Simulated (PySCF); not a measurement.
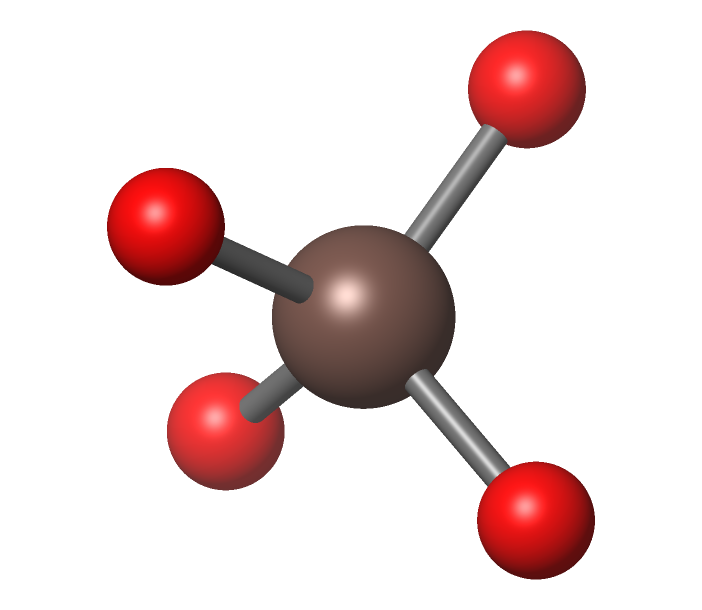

Figure made from data computed with PySCF.

Every bond is drawn as one stick, whatever its order. Colours: astatine brown, oxygen red.

The species has charge −1 and is a spin singlet.

> Count the atoms of each element.

AtO₄⁻, 5 atoms: 1 astatine and 4 oxygen.

> Give the symmetry (Schoenflies symbol).

Td.

The PySCF run behind this (5 atoms in its input) took 23 s (wall time) on 4 threads of Arm Neoverse V2. The host was shared with other jobs, which can slow a run.
